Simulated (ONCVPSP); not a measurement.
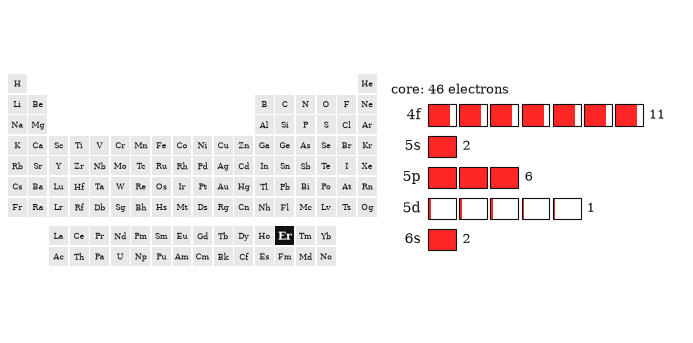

*Left, the place of erbium in the periodic table; right, the valence shells of the reference configuration: a box for each of the 2l + 1 orbitals, shaded by the share of the shell that is filled, with the electron count at the right. The shells are those of the unaltered input.*

## Pseudopotential generation for Er

System: erbium (Er, Z = 68), core [Kr] 4d10, reference valence 4f11 5s2 5p6 5d1 6s2, valence charge 22. (This line and the method describe the unaltered input from which the odd one was made.)
Method: ONCV potential, PBEsol, scalar-relativistic, made with ONCVPSP 4.0.1.

### Input
```
# ATOM AND REFERENCE CONFIGURATION
# atsym  z   nc   nv     iexc    psfile
  Er 68.00    9    5  -116133      upf
#
#   n    l    f
    1    0    2.00
    2    0    2.00
    2    1    6.00
    3    0    2.00
    3    1    6.00
    3    2   10.00
    4    0    2.00
    4    1    6.00
    4    2   10.00
    4    3   11.00
    5    0    2.00
    5    1    6.00
    5    2    1.00
    6    0    0.00
#
# PSEUDOPOTENTIAL AND OPTIMIZATION
# lmax
    3
#
#   l,   rc,      ep,       ncon, nbas, qcut
    0    1.85    0.00    4    9    8.50
    1    1.85    0.00    4    9    5.80
    2    3.10    0.00    4    8    4.10
    3    0.95    0.00    3    8   18.40
#
# LOCAL POTENTIAL
# lloc, lpopt,  rc(5),   dvloc0
    4    5    0.70    0.00
#
# VANDERBILT-KLEINMAN-BYLANDER PROJECTORs
# l, nproj, debl
    0    2    1.50
    1    1    2.40
    2    1    3.90
    3    1    3.70
#
# MODEL CORE CHARGE
# icmod, fcfact, rcfact
    3    3.75    1.10
#
# LOG DERIVATIVE ANALYSIS
# epsh1, epsh2, depsh
   -4.00    5.00    0.02
#
# OUTPUT GRID
# rlmax, drl
    6.00    0.01
#
# TEST CONFIGURATIONS
# ncnf
    4
# nvcnf
#   n    l    f
    5
    4    3   12.00
    5    0    2.00
    5    1    6.00
    5    2    0.00
    6    0    2.00
#
    5
    4    3   12.00
    5    0    2.00
    5    1    6.00
    5    2    0.00
    6    0    1.00
#
    5
    4    3   12.00
    5    0    2.00
    5    1    6.00
    5    2    0.00
    6    0    0.00
#
    5
    4    3   10.00
    5    0    2.00
    5    1    6.00
    5    2    0.00
    6    0    0.00
#
```

Run as:
```bash
oncvpsp.x < Er.dat > Er.out
```

### Log (extracts)
```
ONCVPSP  (Optimized Norm-Conservinng Vanderbilt PSeudopotential)
scalar-relativistic version 4.0.1

ONCVPSP  (Optimized Norm-Conservinng Vanderbilt PSeudopotential)
scalar-relativistic version 4.0.1 03/01/2019

While it is not required under the terms of the GNU GPL, it is
suggested that you cite D. R. Hamann, Phys. Rev. B 88, 085117 (2013)
in any publication utilizing these pseudopotentials.

test_data: f <= 0.0, reference configuration line  14
ERROR: test_data found   1 ERROR; stopping
```

### What the run reported

| quantity | value |
| --- | --- |
| outcome | refused by the program |
| hardware | 1 CPU thread, shared host |

### Diagnosis

The input is odd on purpose: occupation of the last valence shell set to 0.00. The generator stopped with the message “test_data: f <= 0.0, reference configuration line 14”.

Timing: the ONCVPSP run behind this lasted 0.01 s of wall time on one thread (processor not recorded).
